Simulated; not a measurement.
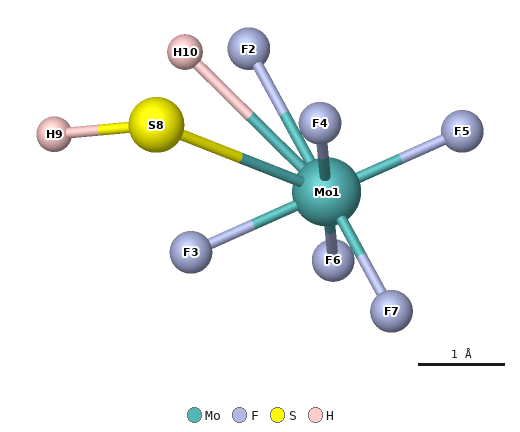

Fig. 1: The input geometry (ball-and-stick view, seen at a tilt; atoms are numbered from 1 in the order of the input). Sticks mark near contacts. Bond lengths as drawn: F–Mo 1.77 to 2.12 Å, H–Mo 2.34 Å, H–S 1.40 Å and Mo–S 2.64 Å.

Geometry relaxation of MoH2SF6 (part 1 of 2)

System: MoH2SF6.
Method: RKS BHLYP/def2-SVP.

The input holds or restrains some coordinates. It belongs to a series of runs on one base structure; here: pulled along the bonds that form and break, towards end A. Figures and captions count atoms from 1; the log counts them from 0 in places.

### Input
```yaml
crystal:
  periodic: [false, false, false]
  atoms:
    - { symbol: Mo, position_ang: [0.0, 0.0, 0.0] }
    - { symbol: F, position_ang: [0.0, 0.0, 2.12] }
    - { symbol: F, position_ang: [1.77, 0.0, 0.0] }
    - { symbol: F, position_ang: [0.0, 1.77, 0.0] }
    - { symbol: F, position_ang: [-1.77, 0.0, 0.0] }
    - { symbol: F, position_ang: [0.0, -1.77, 0.0] }
    - { symbol: F, position_ang: [0.0, 0.0, -1.77] }
    - { symbol: S, position_ang: [1.735, 1.8074, 0.8325] }
    - { symbol: H, position_ang: [2.7476, 1.1794, 1.5674] }
    - { symbol: H, position_ang: [0.8517, 0.8872, 1.9923] }
basis:
  gaussian: { orbitals: def2-SVP }
hamiltonian:
  xc: { name: BHLYP }
relax:
  f_tol: 0.15
  max_steps: 25
  restrain:
    - { distance: [0, 7], at: 3.54, k: 30.0 }
    - { distance: [9, 1], at: 2.12, k: 30.0 }
    - { distance: [0, 1], at: 1.77, k: 30.0 }
    - { distance: [9, 7], at: 1.4, k: 30.0 }
output:
  orbitals: {}
```

Command:
```bash
dft run input.yaml --threads 4 --pin off --max-ram 5120MiB --backend cpu --events-out ev --progress --plain --runs-dir out
```

### Log
```
The last accepted step is kept in [file] (removed where the run ends without a failure and the disk answers)
Engine: dft, aarch64-unknown-linux-gnu
Functional definition: BHLYP
  parameter a = 0.5
  exchange = (1 - a)*b88_x + a*exact_x
  correlation = lyp_c
1484 factors; integrals over basis functions are off by at most 4.0e-4 eV
mean field evaluation 1: about -28979.9653 eV, gradient 8.8e1 eV
mean field evaluation 2: about -28757.8598 eV, gradient 2.8e2 eV
mean field evaluation 4: about -28994.6551 eV, gradient 2.8e1 eV
mean field evaluation 8: about -28996.3752 eV, gradient 8.7e-1 eV
mean field evaluation 16: about -28996.6638 eV, gradient 6.5e-2 eV
mean field evaluation 32: about -28996.2401 eV, gradient 4.9e0 eV
mean field -28996.66424763 eV, -1065.6077564556 hartree, gradient 5.9e-5 eV, S^2 0.000000; 4 other end points of the search recorded, 0 dependent functions left out
the calculation of the forces begins
reference -28996.66446471 eV, -1065.6077644328 hartree; 43, 43 occupied and 100, 100 virtual orbitals, 1484 factors
relax step   1: F+E_penalty+E_count = -28996.66424763 eV  Δ(F+E_penalty+E_count) = +0.000e0 eV  max|allowed force component| = 7.115e0 eV/Å  E_restraint = 27.26981162 eV  max|allowed force component, restraints' pulls added| = 2.432e1 eV/Å  Δτ_max = 0.0000 Å  (110 SCF iters, accepted)
  distance Mo 0 - S 7 = 2.6401 Å
  distance H 9 - F 1 = 1.2365 Å
  distance Mo 0 - F 1 = 2.1200 Å
  distance H 9 - S 7 = 1.7240 Å
these checks for a lower state are left out or cut short: starts, cluster_reference, orbital_swaps, neighbouring_geometries, increment
1484 factors; integrals over basis functions are off by at most 6.4e-4 eV
mean field -28998.89258362 eV, -1065.6896462927 hartree, gradient 1.1e-5 eV, S^2 0.000000; 0 other end points of the search recorded, 0 dependent functions left out
[... from here on the field's lines of each further geometry are left out, up to the last ...]
relax step   2: F+E_penalty+E_count = -28998.89258362 eV  Δ(F+E_penalty+E_count) = -2.228e0 eV  max|allowed force component| = 5.544e0 eV/Å  E_restraint = 12.70161067 eV  max|allowed force component, restraints' pulls added| = 1.902e1 eV/Å  Δτ_max = 0.1949 Å  (102 SCF iters, accepted)
relax step   3: F+E_penalty+E_count = -29000.44200348 eV  Δ(F+E_penalty+E_count) = -1.549e0 eV  max|allowed force component| = 4.870e0 eV/Å  E_restraint = 3.89318892 eV  max|allowed force component, restraints' pulls added| = 9.781e0 eV/Å  Δτ_max = 0.1948 Å  (76 SCF iters, accepted)
relax step   4: F+E_penalty+E_count = -29001.77466111 eV  Δ(F+E_penalty+E_count) = -1.333e0 eV  max|allowed force component| = 4.453e0 eV/Å  E_restraint = 0.43202906 eV  max|allowed force component, restraints' pulls added| = 3.460e0 eV/Å  Δτ_max = 0.1955 Å  (56 SCF iters, accepted)
relax step   5: F+E_penalty+E_count = -29002.73304416 eV  Δ(F+E_penalty+E_count) = -9.584e-1 eV  max|allowed force component| = 1.569e0 eV/Å  E_restraint = 0.02505117 eV  max|allowed force component, restraints' pulls added| = 1.881e0 eV/Å  Δτ_max = 0.1948 Å  (52 SCF iters, accepted)
relax step   6: F+E_penalty+E_count = -29002.99698461 eV  Δ(F+E_penalty+E_count) = -2.639e-1 eV  max|allowed force component| = 1.328e0 eV/Å  E_restraint = 0.06621795 eV  max|allowed force component, restraints' pulls added| = 1.063e0 eV/Å  Δτ_max = 0.1921 Å  (50 SCF iters, accepted)
relax step   7: F+E_penalty+E_count = -29003.02916552 eV  Δ(F+E_penalty+E_count) = -3.218e-2 eV  max|allowed force component| = 1.198e0 eV/Å  E_restraint = 0.04618144 eV  max|allowed force component, restraints' pulls added| = 5.837e-1 eV/Å  Δτ_max = 0.2000 Å  (43 SCF iters, accepted)
relax step   8: F+E_penalty+E_count = -29003.03387234 eV  Δ(F+E_penalty+E_count) = -4.707e-3 eV  max|allowed force component| = 1.090e0 eV/Å  E_restraint = 0.04422882 eV  max|allowed force component, restraints' pulls added| = 1.417e0 eV/Å  Δτ_max = 0.1950 Å  (47 SCF iters, accepted)
relax step   9: F+E_penalty+E_count = -29003.06126305 eV  Δ(F+E_penalty+E_count) = -2.739e-2 eV  max|allowed force component| = 9.740e-1 eV/Å  E_restraint = 0.03184674 eV  max|allowed force component, restraints' pulls added| = 2.234e-1 eV/Å  Δτ_max = 0.2000 Å  (42 SCF iters, accepted)
relax step  10: F+E_penalty+E_count = -29003.03840966 eV  Δ(F+E_penalty+E_count) = +2.285e-2 eV  max|allowed force component| = 1.385e0 eV/Å  E_restraint = 0.02781180 eV  max|allowed force component, restraints' pulls added| = 8.867e-1 eV/Å  Δτ_max = 0.1952 Å  (42 SCF iters, rejected (line search))
the calculation of the forces begins
reference -29003.06033203 eV, -1065.8428082218 hartree; 43, 43 occupied and 100, 100 virtual orbitals, 1487 factors
relax step  11: F+E_penalty+E_count = -29003.06010198 eV  Δ(F+E_penalty+E_count) = +1.161e-3 eV  max|allowed force component| = 9.853e-1 eV/Å  E_restraint = 0.02877367 eV  max|allowed force component, restraints' pulls added| = 3.014e-2 eV/Å  Δτ_max = 0.0304 Å  (42 SCF iters, accepted)
  distance Mo 0 - S 7 = 3.5638 Å
  distance H 9 - F 1 = 2.1268 Å
  distance Mo 0 - F 1 = 1.7922 Å
  distance H 9 - S 7 = 1.3715 Å
1487 factors; integrals over basis functions are off by at most 9.2e-4 eV
mean field evaluation 160: about -29003.0601 eV, gradient 4.2e-3 eV
```

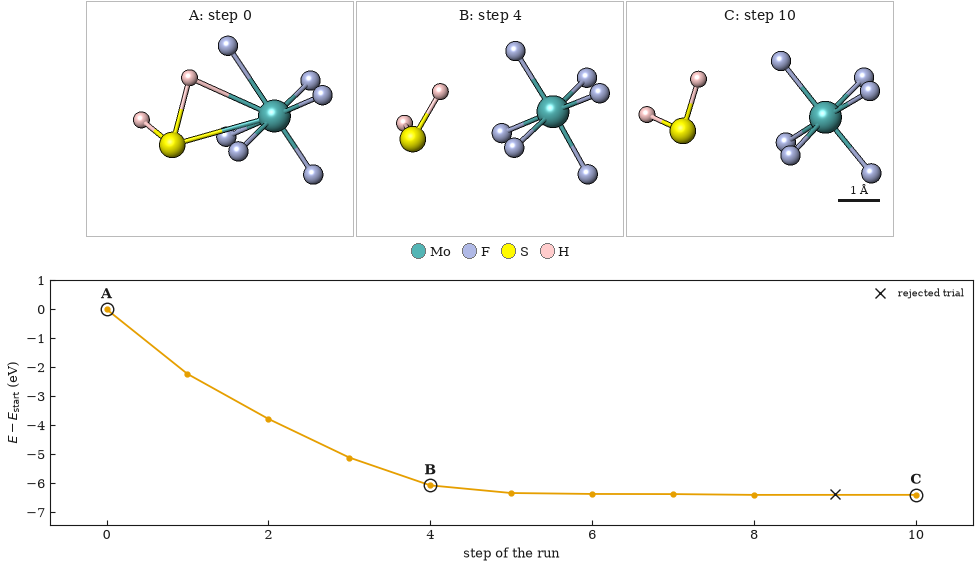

Fig. 2: Frames of the restrained relaxation (ball-and-stick view, seen at a tilt) above the curves, on which the letters mark them (the first geometry is step 0 here and step 1 in the log).

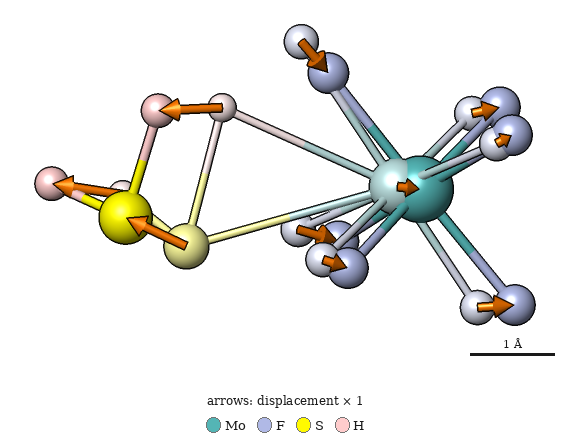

Fig. 3: Start (faint) and end (solid) with the displacements as orange arrows, at true length (ball-and-stick view, seen at a tilt). The two geometries are laid on each other by the best rigid fit. The largest move after the best rigid fit is that of H9, 0.87 Å. Largest moves by element: H 0.87 Å, S 0.81 Å, F 0.54 Å, Mo 0.28 Å. Among the contacts that change: Mo1–H10 2.341 → 3.343 Å, Mo1–S8 2.640 → 3.564 Å, S8–H10 1.724 → 1.372 Å, Mo1–F2 2.120 → 1.792 Å. Bonds break: Mo1–S8 (2.64 → 3.56 Å). Among the angles that change: H9–S8–H10 77.2° → 93.2°, F3–Mo1–F4 90.0° → 95.2°, F3–Mo1–F5 180.0° → 175.3°. The energy falls by 6.396 eV in 10 geometry steps. Largest force component: 7.1 eV/Å at the start, 0.99 eV/Å at the end. The line search rejected the trial step at point 9 (counted from 0) and went back. (Atoms are counted from 1 in the order of the input.)

```
mean field -29003.06010198 eV, -1065.8427997675 hartree, gradient 3.1e-5 eV, S^2 0.000000; 1 other end points of the search recorded, 0 dependent functions left out
the calculation of the forces begins
reference -29003.06033203 eV, -1065.8428082218 hartree; 43, 43 occupied and 100, 100 virtual orbitals, 1487 factors
Total energy: -29003.06033203 eV, -1065.8428082218 hartree
Atom 0 at    -0.155008    -0.165718    -0.161645 Å, force    -0.539542    -0.452476    -0.985273 eV/Å
Atom 1 at     0.030561    -0.081147     1.618959 Å, force    -0.076707    -0.146848     0.581264 eV/Å
Atom 2 at     1.613346    -0.345024    -0.415906 Å, force     0.013436    -0.003021    -0.008067 eV/Å
Atom 3 at    -0.153408     1.633625    -0.268317 Å, force     0.001998    -0.013660    -0.001404 eV/Å
Atom 4 at    -1.954034    -0.118358     0.034382 Å, force    -0.003304     0.004072     0.003737 eV/Å
Atom 5 at    -0.284214    -1.967070    -0.055422 Å, force     0.012351     0.002952     0.006274 eV/Å
Atom 6 at    -0.387576    -0.244813    -1.951675 Å, force    -0.001126    -0.001548    -0.001720 eV/Å
Atom 7 at     2.114136     2.050770     1.462840 Å, force    -0.057983     0.077999     0.893248 eV/Å
Atom 8 at     3.225466     1.653594     2.098261 Å, force    -0.001927    -0.001793     0.006721 eV/Å
Atom 9 at     1.285031     1.458141     2.380723 Å, force     0.652804     0.534324    -0.494780 eV/Å
Dipole moment:     0.180278    -0.051410     0.266051 e Å
```

### Trajectory as extended XYZ (Å, eV, eV/Å), 11 frames, from step=1 to step=11
```
10
Properties=species:S:1:pos:R:3:forces:R:3 step=1 energy=-28996.66425
Mo    0.0000    0.0000    0.0000   -3.7006  -3.4459   2.4618
F     0.0000    0.0000    2.1200    0.9940   0.8361  -0.4687
F     1.7700    0.0000    0.0000    4.8449  -4.0112  -2.6904
F     0.0000    1.7700    0.0000   -4.4007   5.2416  -3.4161
F    -1.7700    0.0000    0.0000   -1.9944   0.4086   0.4192
F     0.0000   -1.7700    0.0000    0.4147  -2.7268   0.2628
F     0.0000    0.0000   -1.7700    0.2736   0.2916  -2.1310
S     1.7350    1.8074    0.8325    4.3051   2.6566   7.1154
H     2.7476    1.1794    1.5674    0.1064   0.6387  -0.9622
H     0.8517    0.8872    1.9923   -0.8428   0.1108  -0.5909
10
Properties=species:S:1:pos:R:3:forces:R:3 step=2 energy=-28998.89258
Mo   -0.0875   -0.0891    0.0206    2.6900   2.5130   0.0399
F    -0.0768   -0.0822    2.0477    0.0288  -0.2014  -2.0770
F     1.7755   -0.0157   -0.0104   -1.0030  -1.7506  -0.7326
F    -0.0134    1.7807   -0.0144   -1.9796  -0.4979  -1.0669
F    -1.8175   -0.0021    0.0043   -3.5012  -0.3065  -0.0501
F    -0.0021   -1.8237    0.0023   -0.2725  -3.7066   0.2241
F    -0.0012   -0.0009   -1.7783   -0.3081  -0.1371  -0.0069
S     1.8281    1.9185    0.9627    1.9141   1.0781   5.5439
H     2.7706    1.1784    1.5720    0.9653   0.5133  -0.2287
H     0.9585    1.0102    1.9357    1.4662   2.4957  -1.6456
10
Properties=species:S:1:pos:R:3:forces:R:3 step=3 energy=-29000.44200
Mo   -0.1419   -0.1482    0.0240    4.8696   4.8669   0.0316
F    -0.1613   -0.1761    1.9569    0.1387   0.0831  -2.1829
F     1.7434   -0.0222   -0.0061   -1.8798  -1.3942  -0.1672
F    -0.0205    1.7538   -0.0104   -1.5915  -1.9035  -0.2892
F    -1.8584   -0.0109   -0.0010   -3.9929  -0.3223  -0.1492
F    -0.0099   -1.8668    0.0039   -0.3096  -3.8850   0.0047
F    -0.0084   -0.0050   -1.7741   -0.4091  -0.3508   0.1736
S     1.9166    2.0130    1.0711    0.3453   0.6601   3.5717
H     2.7908    1.1811    1.5758    1.7163  -0.0635   0.1340
H     1.0840    1.1553    1.9020    1.1128   2.3092  -1.1271
```

Timing: the BHLYP/def2-SVP relaxation behind this (10 atoms in its input) took 56 s of wall time on 4 threads of Arm Neoverse V1, with a peak memory of 0.49 GiB. The host was shared, and the program was a development build.
